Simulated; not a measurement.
**C4H8 (SMILES C=CCC): levels of theory compared**

Aim: a comparison of 6 runs (HF/STO-3G, HF/3-21G, HF/6-31G, HF/def2-SVP, B3LYP/6-31G*) of C4H8. 

The results are computed with an electronic-structure code.

4 further runs of the same task are left out: 1 for a known fault of the program, 2 that didn't finish, 1 set aside as unsound or not needed.

## 1. The system as given

C4H8 has 12 atoms, charge 0, and is taken as a singlet. As SMILES, `C=CCC`. Geometry: relaxed at PBE0-D4/def2-TZVP. This is one conformer, not always the lowest.

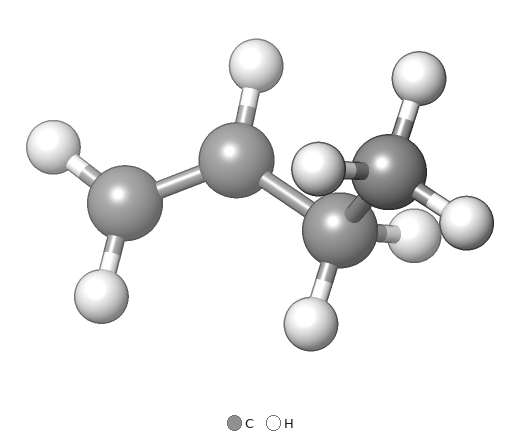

Viewed from a chosen angle; carbon grey, hydrogen white.

## 2. Energy and gradient at HF/STO-3G (run 1)

File input.yaml:

```yaml
crystal:
  periodic: [false, false, false]
  atoms:
    - symbol: C
      position_ang: [-0.102800, 1.905000, 0.560800]
    - symbol: C
      position_ang: [0.327700, 0.889700, -0.174300]
    - symbol: C
      position_ang: [-0.446000, -0.352500, -0.465500]
    - symbol: C
      position_ang: [0.258200, -1.608200, 0.036200]
    - symbol: H
      position_ang: [-1.092900, 1.899200, 1.007100]
    - symbol: H
      position_ang: [0.512900, 2.778300, 0.742300]
    - symbol: H
      position_ang: [1.330000, 0.935100, -0.599700]
    - symbol: H
      position_ang: [-1.442300, -0.274800, -0.019600]
    - symbol: H
      position_ang: [-0.593000, -0.436900, -1.549400]
    - symbol: H
      position_ang: [1.253200, -1.704600, -0.406500]
    - symbol: H
      position_ang: [0.380200, -1.579000, 1.121300]
    - symbol: H
      position_ang: [-0.308300, -2.506700, -0.218800]
basis:
  gaussian: {orbitals: STO-3G}
hamiltonian: {xc: hf}
output: {forces: true, orbitals: {seedname: orbitals}}
accuracy: high
```

Launch:

```bash
dft run input.yaml --threads 1 --pin off --max-ram 2610MiB --events-out events.jsonl --progress --plain --runs-dir runs
```

What it wrote (excerpt; [...] marks lines left out):

```text
Warning: RAYON_NUM_THREADS=1 ignored (pool sized by the plan → 1); use --threads N
Functional definition: HF
  name "HF"
[...]
574 factors; integrals over basis functions are off by at most 4.0e-9 eV
[...]
mean field -4197.04201587 eV, -154.2384492259 hartree, gradient 3.5e-8 eV, S^2 0.000000; 0 other end points of the search recorded, 0 dependent functions left out
[...]
reference -4197.04201587 eV, -154.2384492259 hartree; 16, 16 occupied and 12, 12 virtual orbitals, 574 factors
Total energy: -4197.04201587 eV, -154.2384492259 hartree
Atom 0 at    -0.102800     1.905000     0.560800 Å, force     0.287421    -1.063066    -0.711500 eV/Å
Atom 1 at     0.327700     0.889700    -0.174300 Å, force     0.531153     2.210045     1.001912 eV/Å
Atom 2 at    -0.446000    -0.352500    -0.465500 Å, force    -1.347075    -0.346418    -0.793404 eV/Å
Atom 3 at     0.258200    -1.608200     0.036200 Å, force     0.589433    -0.978971     0.416071 eV/Å
Atom 4 at    -1.092900     1.899200     1.007100 Å, force     0.221494     0.093140    -0.044949 eV/Å
Atom 5 at     0.512900     2.778300     0.742300 Å, force    -0.137113    -0.088219     0.003896 eV/Å
Atom 6 at     1.330000     0.935100    -0.599700 Å, force    -0.207713    -0.051309     0.048225 eV/Å
Atom 7 at    -1.442300    -0.274800    -0.019600 Å, force     0.278808    -0.090533    -0.070787 eV/Å
Atom 8 at    -0.593000    -0.436900    -1.549400 Å, force     0.050518    -0.015112     0.264460 eV/Å
Atom 9 at     1.253200    -1.704600    -0.406500 Å, force    -0.300645     0.074440     0.091229 eV/Å
Atom 10 at     0.380200    -1.579000     1.121300 Å, force    -0.059872    -0.011082    -0.271815 eV/Å
Atom 11 at    -0.308300    -2.506700    -0.218800 Å, force     0.093591     0.267083     0.066662 eV/Å
Dipole moment:     0.001904    -0.051525    -0.023673 e Å
```

Wall time 0.75 s (1 thread of Arm Neoverse V1, shared host); peak memory 0.28 GiB.

## 3. Energy and forces at HF/3-21G (run 2)

File run.yaml:

```yaml
crystal:
  periodic: [false, false, false]
  atoms:
    - {symbol: C, position_ang: [-0.102800, 1.905000, 0.560800]}
    - {symbol: C, position_ang: [0.327700, 0.889700, -0.174300]}
    - {symbol: C, position_ang: [-0.446000, -0.352500, -0.465500]}
    - {symbol: C, position_ang: [0.258200, -1.608200, 0.036200]}
    - {symbol: H, position_ang: [-1.092900, 1.899200, 1.007100]}
    - {symbol: H, position_ang: [0.512900, 2.778300, 0.742300]}
    - {symbol: H, position_ang: [1.330000, 0.935100, -0.599700]}
    - {symbol: H, position_ang: [-1.442300, -0.274800, -0.019600]}
    - {symbol: H, position_ang: [-0.593000, -0.436900, -1.549400]}
    - {symbol: H, position_ang: [1.253200, -1.704600, -0.406500]}
    - {symbol: H, position_ang: [0.380200, -1.579000, 1.121300]}
    - {symbol: H, position_ang: [-0.308300, -2.506700, -0.218800]}
basis:
  gaussian: {orbitals: 3-21G.json}
hamiltonian: {xc: hf}
accuracy: high
output: {forces: true, orbitals: {seedname: orbitals}}
```

The basis set 3-21G is read from a file made from the Basis Set Exchange's data (not shown).

Launch:

```bash
dft run run.yaml --threads 1 --pin off --max-ram 2610MiB --events-out events.jsonl --progress --plain --runs-dir runs
```

What it wrote (excerpt; [...] marks lines left out):

```text
Warning: RAYON_NUM_THREADS=1 ignored (pool sized by the plan → 1); use --threads N
[... 2 set-up lines as earlier in the session ...]
[...]
1285 factors; integrals over basis functions are off by at most 3.4e-9 eV
[...]
mean field -4224.35454123 eV, -155.2421660200 hartree, gradient 2.5e-8 eV, S^2 0.000000; 0 other end points of the search recorded, 0 dependent functions left out
[...]
reference -4224.35454123 eV, -155.2421660200 hartree; 16, 16 occupied and 36, 36 virtual orbitals, 1285 factors
Total energy: -4224.35454123 eV, -155.2421660200 hartree
Atom 0 at    -0.102800     1.905000     0.560800 Å, force     0.022629    -0.226171    -0.137299 eV/Å
Atom 1 at     0.327700     0.889700    -0.174300 Å, force     0.564511     0.899656     0.327421 eV/Å
Atom 2 at    -0.446000    -0.352500    -0.465500 Å, force    -0.909158     0.080021    -0.543230 eV/Å
Atom 3 at     0.258200    -1.608200     0.036200 Å, force     0.435445    -0.694435     0.340515 eV/Å
Atom 4 at    -1.092900     1.899200     1.007100 Å, force     0.401215     0.053080    -0.149916 eV/Å
Atom 5 at     0.512900     2.778300     0.742300 Å, force    -0.262793    -0.319278    -0.051164 eV/Å
Atom 6 at     1.330000     0.935100    -0.599700 Å, force    -0.417619    -0.042825     0.147952 eV/Å
Atom 7 at    -1.442300    -0.274800    -0.019600 Å, force     0.301115    -0.071983    -0.108666 eV/Å
Atom 8 at    -0.593000    -0.436900    -1.549400 Å, force     0.054576     0.011973     0.312794 eV/Å
Atom 9 at     1.253200    -1.704600    -0.406500 Å, force    -0.265655     0.046921     0.088997 eV/Å
Atom 10 at     0.380200    -1.579000     1.121300 Å, force    -0.055020     0.019586    -0.288941 eV/Å
Atom 11 at    -0.308300    -2.506700    -0.218800 Å, force     0.130754     0.243456     0.061537 eV/Å
Dipole moment:     0.003536    -0.059328    -0.023926 e Å
```

Wall time 1.1 s (1 thread of Arm Neoverse V1, shared host); peak memory 0.28 GiB.

Run 3 isn't shown in full; the table further down has it.

## 4. Energy and gradient at HF/def2-SVP (run 4)

File molecule.yaml:

```yaml
basis:
  gaussian:
    orbitals: def2-SVP
crystal:
  periodic: [false, false, false]
  atoms:
    - {symbol: C, position_ang: [-0.102800, 1.905000, 0.560800]}
    - {symbol: C, position_ang: [0.327700, 0.889700, -0.174300]}
    - {symbol: C, position_ang: [-0.446000, -0.352500, -0.465500]}
    - {symbol: C, position_ang: [0.258200, -1.608200, 0.036200]}
    - {symbol: H, position_ang: [-1.092900, 1.899200, 1.007100]}
    - {symbol: H, position_ang: [0.512900, 2.778300, 0.742300]}
    - {symbol: H, position_ang: [1.330000, 0.935100, -0.599700]}
    - {symbol: H, position_ang: [-1.442300, -0.274800, -0.019600]}
    - {symbol: H, position_ang: [-0.593000, -0.436900, -1.549400]}
    - {symbol: H, position_ang: [1.253200, -1.704600, -0.406500]}
    - {symbol: H, position_ang: [0.380200, -1.579000, 1.121300]}
    - {symbol: H, position_ang: [-0.308300, -2.506700, -0.218800]}
hamiltonian:
  xc: hf
accuracy: high
output: {forces: true, orbitals: {seedname: orbitals}}
```

Launch:

```bash
dft run molecule.yaml --threads 1 --pin off --max-ram 2610MiB --events-out events.jsonl --progress --plain --runs-dir runs
```

What it wrote (excerpt; [...] marks lines left out):

```text
Warning: RAYON_NUM_THREADS=1 ignored (pool sized by the plan → 1); use --threads N
[... 2 set-up lines as earlier in the session ...]
[...]
2401 factors; integrals over basis functions are off by at most 3.5e-9 eV
[...]
mean field -4244.88467398 eV, -155.9966344826 hartree, gradient 4.2e-8 eV, S^2 0.000000; 0 other end points of the search recorded, 0 dependent functions left out
[...]
reference -4244.88467398 eV, -155.9966344826 hartree; 16, 16 occupied and 80, 80 virtual orbitals, 2401 factors
Total energy: -4244.88467398 eV, -155.9966344826 hartree
Atom 0 at    -0.102800     1.905000     0.560800 Å, force     0.058570    -0.123954    -0.105682 eV/Å
Atom 1 at     0.327700     0.889700    -0.174300 Å, force     0.146761     0.472926     0.169448 eV/Å
Atom 2 at    -0.446000    -0.352500    -0.465500 Å, force    -0.253118    -0.202404    -0.161199 eV/Å
Atom 3 at     0.258200    -1.608200     0.036200 Å, force     0.045079    -0.148754     0.052141 eV/Å
Atom 4 at    -1.092900     1.899200     1.007100 Å, force     0.057138     0.030653    -0.009583 eV/Å
Atom 5 at     0.512900     2.778300     0.742300 Å, force    -0.022381    -0.025969    -0.005064 eV/Å
Atom 6 at     1.330000     0.935100    -0.599700 Å, force    -0.070684     0.033553     0.032960 eV/Å
Atom 7 at    -1.442300    -0.274800    -0.019600 Å, force     0.058219    -0.037165    -0.043129 eV/Å
Atom 8 at    -0.593000    -0.436900    -1.549400 Å, force    -0.005878     0.013124     0.071256 eV/Å
Atom 9 at     1.253200    -1.704600    -0.406500 Å, force    -0.026659    -0.012645     0.007969 eV/Å
Atom 10 at     0.380200    -1.579000     1.121300 Å, force    -0.003780    -0.017451    -0.022173 eV/Å
Atom 11 at    -0.308300    -2.506700    -0.218800 Å, force     0.016733     0.018086     0.013057 eV/Å
Dipole moment:    -0.000460    -0.066954    -0.029739 e Å
```

Wall time 6.3 s (1 thread of Arm Neoverse V1, shared host); peak memory 0.29 GiB.

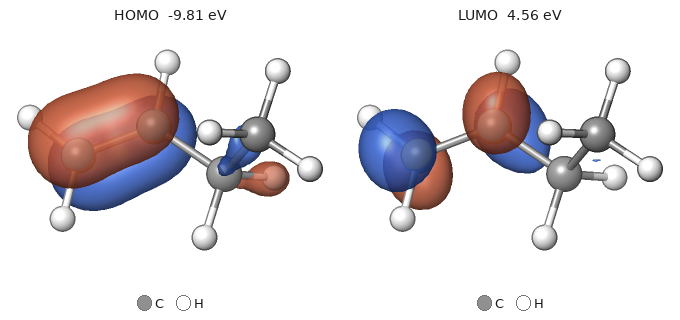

Frontier orbitals of this run, surfaces at ±0.2 Å^-3/2.

Run 5 isn't shown in full; the table further down has it.

## 5. Energy and gradient at B3LYP/6-31G(d) (Cartesian functions) (run 6)

File run.yaml:

```yaml
crystal:
  periodic: [false, false, false]
  atoms:
    - symbol: C
      position_ang: [-0.102800, 1.905000, 0.560800]
    - symbol: C
      position_ang: [0.327700, 0.889700, -0.174300]
    - symbol: C
      position_ang: [-0.446000, -0.352500, -0.465500]
    - symbol: C
      position_ang: [0.258200, -1.608200, 0.036200]
    - symbol: H
      position_ang: [-1.092900, 1.899200, 1.007100]
    - symbol: H
      position_ang: [0.512900, 2.778300, 0.742300]
    - symbol: H
      position_ang: [1.330000, 0.935100, -0.599700]
    - symbol: H
      position_ang: [-1.442300, -0.274800, -0.019600]
    - symbol: H
      position_ang: [-0.593000, -0.436900, -1.549400]
    - symbol: H
      position_ang: [1.253200, -1.704600, -0.406500]
    - symbol: H
      position_ang: [0.380200, -1.579000, 1.121300]
    - symbol: H
      position_ang: [-0.308300, -2.506700, -0.218800]
basis:
  gaussian: {orbitals: "6-31G*"}
hamiltonian: {xc: {name: B3LYP}}
accuracy: high
output: {forces: true, orbitals: {seedname: orbitals}}
```

Launch:

```bash
dft run run.yaml --threads 1 --pin off --max-ram 2610MiB --events-out events.jsonl --progress --plain --runs-dir runs
```

What it wrote (excerpt; [...] marks lines left out):

```text
Warning: RAYON_NUM_THREADS=1 ignored (pool sized by the plan → 1); use --threads N
Functional definition: B3LYP
  name "B3LYP"
[...]
1853 factors; integrals over basis functions are off by at most 3.2e-9 eV
[...]
mean field -4278.19359259 eV, -157.2207146638 hartree, gradient 1.3e-8 eV, S^2 0.000000; 0 other end points of the search recorded, 0 dependent functions left out
[...]
reference -4278.19362821 eV, -157.2207159727 hartree; 16, 16 occupied and 60, 60 virtual orbitals, 1853 factors
Total energy: -4278.19362821 eV, -157.2207159727 hartree
Atom 0 at    -0.102800     1.905000     0.560800 Å, force    -0.108762     0.293994     0.205800 eV/Å
Atom 1 at     0.327700     0.889700    -0.174300 Å, force     0.250954    -0.043863    -0.156952 eV/Å
Atom 2 at    -0.446000    -0.352500    -0.465500 Å, force    -0.172958     0.006623    -0.130736 eV/Å
Atom 3 at     0.258200    -1.608200     0.036200 Å, force     0.067794    -0.199226     0.064778 eV/Å
Atom 4 at    -1.092900     1.899200     1.007100 Å, force    -0.074910     0.042759     0.055546 eV/Å
Atom 5 at     0.512900     2.778300     0.742300 Å, force     0.027185     0.107541     0.043904 eV/Å
Atom 6 at     1.330000     0.935100    -0.599700 Å, force     0.083131    -0.006543    -0.045256 eV/Å
Atom 7 at    -1.442300    -0.274800    -0.019600 Å, force    -0.111391    -0.012578     0.031228 eV/Å
Atom 8 at    -0.593000    -0.436900    -1.549400 Å, force    -0.042326    -0.034148    -0.121764 eV/Å
Atom 9 at     1.253200    -1.704600    -0.406500 Å, force     0.114277    -0.027804    -0.042707 eV/Å
Atom 10 at     0.380200    -1.579000     1.121300 Å, force     0.020423    -0.012171     0.117570 eV/Å
Atom 11 at    -0.308300    -2.506700    -0.218800 Å, force    -0.053418    -0.114583    -0.021413 eV/Å
Dipole moment:     0.002429    -0.063490    -0.032098 e Å
```

Run time: 8.7 s. Hardware: 1 thread of Arm Neoverse V1, shared host; peak memory 0.28 GiB.

## 6. Overview of the runs

| run | level | Cartesian functions | energy (Eh) | dipole moment (D) | HOMO energy (eV) | LUMO energy (eV) | wall time |
| --- | --- | --- | --- | --- | --- | --- | --- |
| 1 | HF/STO-3G | no | -154.238449 | 0.27 | -8.37 | 8.83 | 0.75 s |
| 2 | HF/3-21G | no | -155.242166 | 0.31 | -9.74 | 5.15 | 1.1 s |
| 3 | HF/6-31G | no | -156.045866 | 0.34 | -9.66 | 4.98 | 2.4 s |
| 4 | HF/def2-SVP | no | -155.996634 | 0.35 | -9.81 | 4.56 | 6.3 s |
| 5 | B3LYP/6-31G* (spherical functions) | no | -157.217686 | 0.34 | -6.82 | 0.77 | 8.4 s |
| 6 | B3LYP/6-31G* (Cartesian functions) | yes | -157.220716 | 0.34 | -6.82 | 0.76 | 8.7 s |

## 7. What came out

| quantity | value |
| --- | --- |
| run 6: total energy | -157.22072 Eh |
| run 6: dipole moment | 0.34 D |
| run 6: HOMO energy | -6.82 eV |
| run 6: LUMO energy | 0.76 eV |
| run 6: HOMO–LUMO gap | 7.58 eV |
| run 6: largest force on an atom | 0.375 eV/Å |

**Reading.** The dipole moment (its size) runs from 0.27 D (HF/STO-3G) to 0.35 D (HF/def2-SVP). The HOMO–LUMO gap runs from 7.58 eV (B3LYP/6-31G*) to 17.20 eV (HF/STO-3G). The two ends differ in method and basis. In run 1 the basis is minimal, so the values are rough. All runs together took 28 s, the longest 8.7 s.
